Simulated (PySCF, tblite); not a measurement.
# C5H5BrF radical: geometry, infrared bands and EPR parameters

Wanted: the infrared bands and EPR parameters of C5H5BrF radical (`FC1=C(Br)C[CH]C1`), by calculation.

Programs: tblite 0.8.0 and PySCF 2.14.0, with density-fitted response routines of our own. Each step states its level of theory. These are calculated values for one molecule in the gas phase, unless marked as measured. Atoms are numbered from 0 throughout.

## Step 1: The molecule as given

12 atoms, charge 0, multiplicity 2; geometry from: force field or distance geometry start.

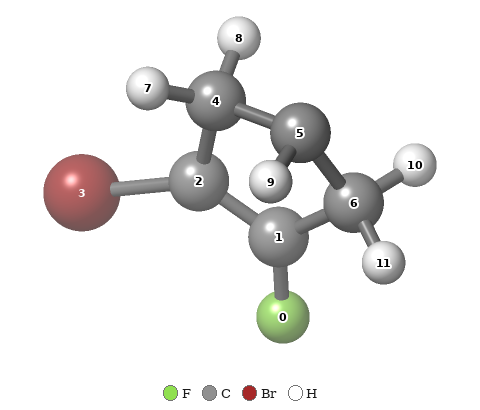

As it starts; fluorine green, carbon grey, bromine red, hydrogen white, atoms numbered.

## Step 2: Geometry optimisation with GFN2-xTB

Job settings and geometry (Å):

```
{"job": {"kind": "relax", "xc": "GFN2-xTB", "basis": "xTB"}, "charge": 0, "multiplicity": 2}
F     -0.416100     2.459000     0.160400
C     -0.245500     1.112200    -0.002000
C      0.983300     0.575500    -0.037800
Br     2.678500     1.439600     0.064500
C      0.838200    -0.908200    -0.205300
C     -0.591300    -1.231900     0.159600
C     -1.298500     0.095100    -0.122600
H      1.592100    -1.417100     0.432700
H      0.967500    -1.090200    -1.284600
H     -0.632500    -1.325200     1.279500
H     -1.783000     0.063900    -1.115600
H     -2.091500     0.226600     0.645100
```

Started as:

```sh
OMP_NUM_THREADS=1 python probes_run.py task.json out
```

One launch serves the whole session: the jobs run in the order shown.

Output:

```text
step      E/eV     max force
  0    -597.11940    3.444
  1    -597.38923    2.036
  2    -597.50938    1.012
  3    -597.59191    0.863
  4    -597.63552    0.659
  5    -597.66504    0.481
  6    -597.68542    0.461
  7    -597.70932    0.406
  8    -597.72250    0.377
  9    -597.73343    0.321
 10    -597.74432    0.312
 11    -597.75964    0.393
 12    -597.77751    0.323
 13    -597.79090    0.268
 14    -597.79977    0.261
 15    -597.81030    0.291
 16    -597.82129    0.414
 17    -597.83284    0.463
 18    -597.84356    0.436
 19    -597.85319    0.728
 20    -597.86781    0.366
 21    -597.88536    0.287
 22    -597.89879    0.306
 23    -597.91403    0.481
 24    -597.93126    0.427
 25    -597.95388    0.652
 26    -597.96812    0.818
 27    -597.98354    0.296
 28    -597.99018    0.221
 29    -597.99893    0.307
 30    -598.00912    0.344
 31    -598.01887    0.284
 32    -598.02424    0.208
 33    -598.02729    0.158
 34    -598.03024    0.268
 35    -598.03208    0.175
 36    -598.03364    0.086
 37    -598.03443    0.077
 38    -598.03575    0.079
 39    -598.03661    0.061
 40    -598.03719    0.064
 41    -598.03753    0.062
 42    -598.03791    0.070
 43    -598.03832    0.051
 44    -598.03859    0.036
 45    -598.03871    0.028
 46    -598.03878    0.025
 47    -598.03886    0.027
 48    -598.03896    0.033
 49    -598.03905    0.039
 50    -598.03914    0.039
 51    -598.03926    0.037
 52    -598.03940    0.029
 53    -598.03948    0.019
 54    -598.03951    0.009
```

Step by step: (not every step is listed)

```
step  energy from step 0 (eV)  largest force (eV/Å)
   0                   0.0000                3.4445
   1                  -0.2698                2.0361
   2                  -0.3900                1.0119
   3                  -0.4725                0.8632
   4                  -0.5161                0.6589
   5                  -0.5456                0.4806
   6                  -0.5660                0.4612
   7                  -0.5899                0.4057
   8                  -0.6031                0.3771
  12                  -0.6581                0.3232
  16                  -0.7019                0.4137
  20                  -0.7484                0.3657
  24                  -0.8119                0.4270
  28                  -0.8708                0.2211
  32                  -0.9048                0.2078
  36                  -0.9142                0.0859
  40                  -0.9178                0.0644
  44                  -0.9192                0.0362
  48                  -0.9196                0.0333
  49                  -0.9196                0.0390
  50                  -0.9197                0.0393
  51                  -0.9199                0.0367
  52                  -0.9200                0.0295
  53                  -0.9201                0.0189
  54                  -0.9201                0.0086
```

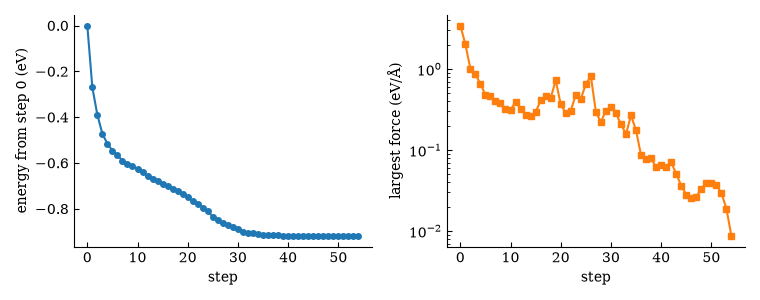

Energy and largest force along the relaxation.

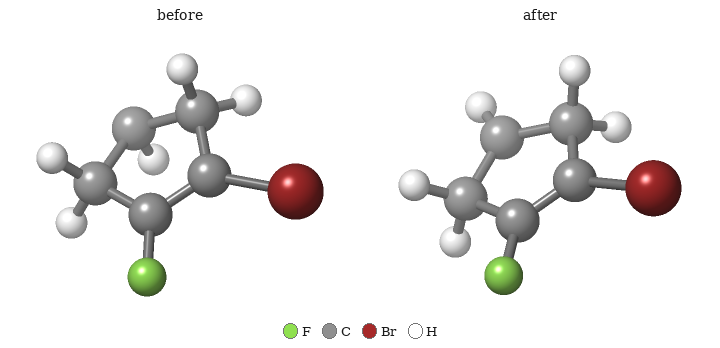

The geometry before (left) and after (right).

Close pairs (by a distance rule), those that changed most:

```
  bond  before (Å)  after (Å)  change (Å)
 C5–H9       1.125      1.070      -0.054
 C5–C6       1.530      1.482      -0.048
 F0–C1       1.367      1.337      -0.030
 C1–C6       1.469      1.497      +0.028
 C4–C5       1.510      1.483      -0.028
C2–Br3       1.905      1.887      -0.019
 C1–C2       1.341      1.328      -0.013
C6–H11       1.112      1.099      -0.012
```

The end geometry stands in the next job.

## Step 3: Harmonic vibrations with GFN2-xTB

Job settings and geometry (Å):

```
{"job": {"kind": "ir", "xc": "GFN2-xTB", "basis": "xTB"}, "charge": 0, "multiplicity": 2}
F     -0.494178     2.490264    -0.133940
C     -0.204346     1.186771    -0.068142
C      1.001329     0.632307    -0.126903
Br     2.658704     1.512800    -0.323089
C      0.918388    -0.861150    -0.016653
C     -0.539765    -1.093680     0.118056
C     -1.299886     0.178671     0.089870
H      1.495162    -1.231722     0.842832
H      1.353060    -1.352217    -0.899112
H     -0.986847    -2.060295     0.224598
H     -2.019744     0.237582    -0.739124
H     -1.880681     0.359984     1.005582
```

Output:

```text
mode    cm-1     km/mol
  1     153.2      0.45
  2     156.0      2.26
  3     194.7     11.87
  4     286.5     18.32
  5     290.9     11.53
  6     291.6      5.34
  7     444.8      0.74
  8     448.0      0.83
  9     594.2      7.45
 10     735.1      5.40
 11     861.8      0.18
 12     898.8      6.70
 13     940.9     53.03
 14    1002.4      0.02
 15    1037.8      1.24
 16    1049.9      0.87
 17    1055.7      0.03
 18    1124.7      6.32
 19    1192.5     30.48
 20    1264.2     38.03
 21    1284.9     69.37
 22    1296.5      5.91
 23    1422.5     15.55
 24    1430.0      4.84
 25    1702.2     57.93
 26    2830.9     16.64
 27    2832.7      0.01
 28    2884.0     50.29
 29    2889.6      1.33
 30    3176.8     21.35
```

The strongest bands and the atoms that carry them (share of the mass-weighted mode):

```
cm⁻¹  km/mol                                 atoms
 286    18.3                      H9 46 %, C2 15 %
 941    53.0    C2 33 %, C6 27 %, F0 12 %, C1 10 %
1192    30.5  C1 33 %, H10 15 %, H11 15 %, C6 14 %
1264    38.0    C4 40 %, H7 15 %, H8 15 %, C5 12 %
1285    69.4             C6 34 %, C1 19 %, C5 13 %
1702    57.9                      C1 54 %, C2 42 %
2884    50.3  H11 25 %, H10 24 %, H7 23 %, H8 23 %
3177    21.4                               H9 92 %
```

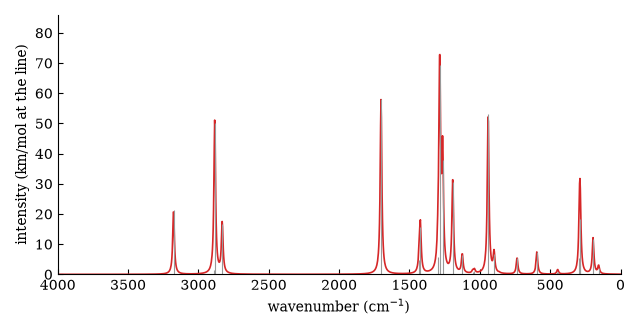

The infrared spectrum from these modes, unscaled. Lines are broadened to a width of 14 cm⁻¹ (Lorentzian).

## Step 4: g tensor and hyperfine couplings: B3LYP/def2-TZVP-core+pcH-1

Settings changed since step 3:

```diff
@@ -1,2 +1,2 @@
-{"job": {"kind": "ir", "xc": "GFN2-xTB", "basis": "xTB"}, "charge": 0, "multiplicity": 2}
+{"job": {"kind": "epr", "basis": "pcH-1"}, "charge": 0, "multiplicity": 2}
 F     -0.494178     2.490264    -0.133940
```

Level: UKS B3LYP, def2-TZVP-core on Br, pcH-1 on C F H, non-relativistic, mean-field spin-orbit, GIAO.

Output:

```text
UKS, coarse grid
  cycle   1  E = -2867.44350419  |g| = 1.60e+00
  cycle   2  E = -2867.43080419  |g| = 6.95e-01
  cycle   3  E = -2867.47175965  |g| = 4.26e-01
  cycle   4  E = -2867.51728485  |g| = 8.17e-02
  cycle   5  E = -2867.51885807  |g| = 1.86e-02
  cycle   6  E = -2867.51899218  |g| = 6.61e-03
  cycle   7  E = -2867.51901126  |g| = 2.68e-03
  cycle   8  E = -2867.51901475  |g| = 8.56e-04
UKS, final grid
  cycle   1  E = -2867.51905201  |g| = 1.26e-03
  cycle   2  E = -2867.51905003  |g| = 2.41e-03
  cycle   3  E = -2867.51905281  |g| = 2.26e-04
  cycle   4  E = -2867.51905283  |g| = 5.55e-05
  cycle   5  E = -2867.51905283  |g| = 3.70e-05
  cycle   6  E = -2867.51905283  |g| = 1.07e-05
E = -2867.51905283 Eh   <S^2> = 0.7540 (exact 0.7500)
g shifts (ppm)      1          2          3
  rmc          -137       -137       -137
  gc              0         22         23
  oz_so         249        421        878
  total         113        307        764
hyperfine (MHz)  atom isotope    a_iso     a_fc   dipolar eigenvalues
    0   19F      -3.38      -3.35     -0.94      0.01      0.92
    1   13C      -0.06      -0.06     -1.19     -0.99      2.18
    2   13C       0.30       0.30     -1.35     -0.91      2.26
    3  79Br      -1.17      -1.05     -2.98      0.18      2.81
    4   13C     -34.89     -34.89     -2.30      0.53      1.77
    5   13C      91.32      91.47    -82.65    -82.46    165.11
    6   13C     -35.82     -35.84     -2.28      0.35      1.92
    7    1H     113.48     113.48     -5.05     -3.78      8.83
    8    1H     114.00     114.00     -5.06     -3.78      8.84
    9    1H     -64.97     -64.98    -39.34     -0.30     39.64
   10    1H     114.90     114.90     -5.02     -3.81      8.83
   11    1H     114.37     114.37     -5.00     -3.81      8.82
```

It took 2.3 min on 1 thread of Arm Neoverse V2, shared host; peak memory 1.2 GiB.

Principal g values 2.00243, 2.00263, 2.00308; g(iso) = 2.00271, against 2.00232 for a free electron.

Hyperfine couplings; where a row names several nuclei, a(iso) is their mean (it holds for fast rotation or exchange) and the dipolar term the largest among them:

```
  nuclei  isotope  a(iso) (MHz)  a(iso) (G, at g = 2.0023)  largest dipolar term (MHz)
H10, H11       1H         114.6                       40.9                         8.8
  H7, H8       1H         113.7                       40.6                         8.8
      C5      13C          91.3                       32.6                       165.1
      H9       1H         -65.0                      -23.2                        39.6
      C6      13C         -35.8                      -12.8                        -2.3
      C4      13C         -34.9                      -12.4                        -2.3
      F0      19F          -3.4                       -1.2                        -0.9
     Br3     79Br          -1.2                       -0.4                        -3.0
      C2      13C           0.3                        0.1                         2.3
      C1      13C          -0.1                        0.0                         2.2
```

Mulliken spin populations:

```
atom  value (e)
  F0       0.00
  C1       0.00
  C2       0.00
 Br3       0.00
  C4      -0.09
  C5       1.03
  C6      -0.09
  H7       0.04
  H8       0.04
  H9      -0.04
 H10       0.05
 H11       0.05
```

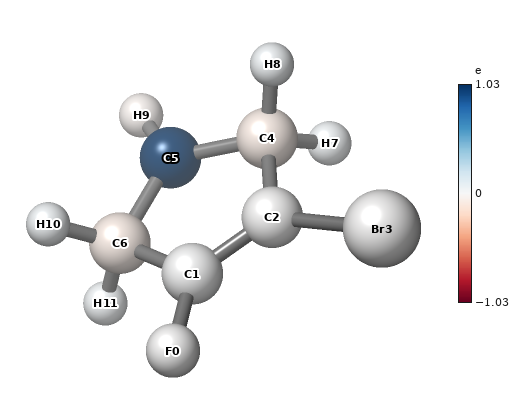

Mulliken spin populations, as colours on the atoms.

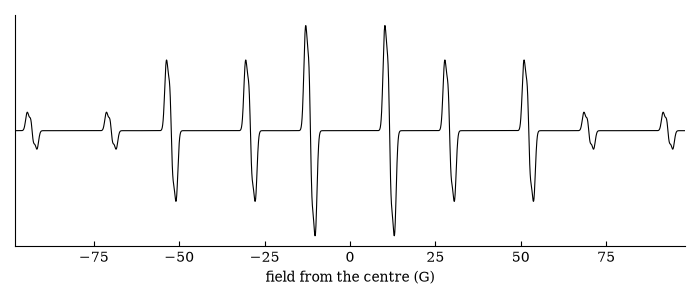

First-order isotropic spectrum (first derivative, main isotopes with spin only, couplings over 0.8 MHz, Gaussian width 0.5 G; couplings of the frozen geometry, rotation of groups not averaged beyond the rows shown).

Orbitals, density, ELF and potential are computed afterwards from the orbital file.

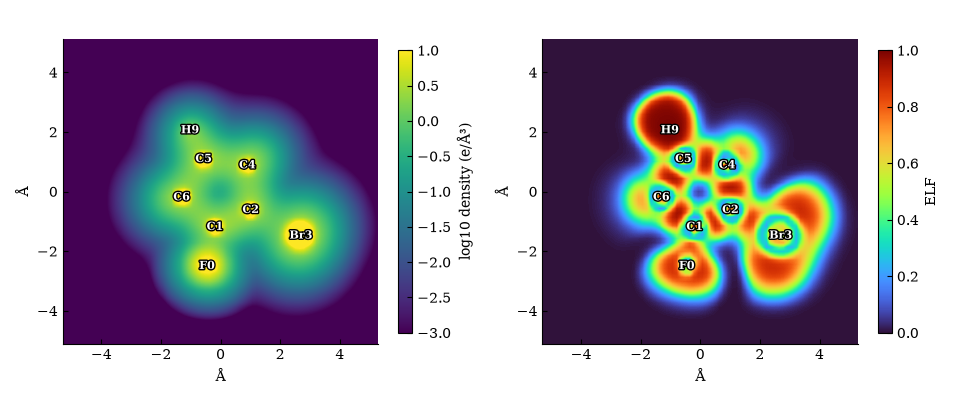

Density (left) and ELF (right) in a plane through or near 8 of the atoms.

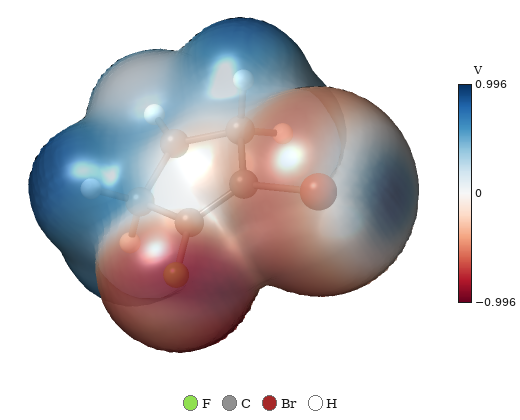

Electrostatic potential on the surface of density 0.002 e/bohr³; red is low, blue high. It runs from -0.81 V near F0 to 1.00 V near H9.

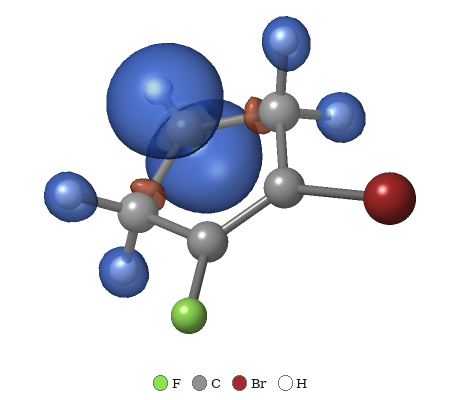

Spin density at ±0.04 e/Å³ (alpha excess blue, beta excess red).

## Step 5: Outcome

| quantity | value |
| --- | --- |
| strongest single infrared mode (GFN2-xTB) | 1285 cm⁻¹, 69 km/mol |
| zero-point energy (GFN2-xTB) | 51.1 kcal/mol |
| g(iso) (B3LYP) | 2.00271 |
| ⟨S²⟩ | 0.754 (exact 0.75) |
| largest a(iso) (averaged by class) | 1H on H10, H11, 114.6 MHz |
| surface potential, least and greatest | -0.81 V and 1.00 V |

**Reading.** Over 54 steps the energy fell by 0.920 eV; of the close pairs, C5–H9 changed most, 1.125 to 1.070 Å. All 30 modes are real, so the xTB geometry is a minimum. The strongest single mode, at 1285 cm⁻¹, is spread over many atoms; the largest shares are those of C6, C1. GFN2-xTB is a fitted tight-binding method: band positions and strengths are rough. Its intensities can rank the bands wrongly. C5 carries the largest spin population, 1.03 e. The isotropic g lies 0.4 ppt above the free-electron value. The hyperfine terms hold no scalar relativity, which the heavier nuclei need.
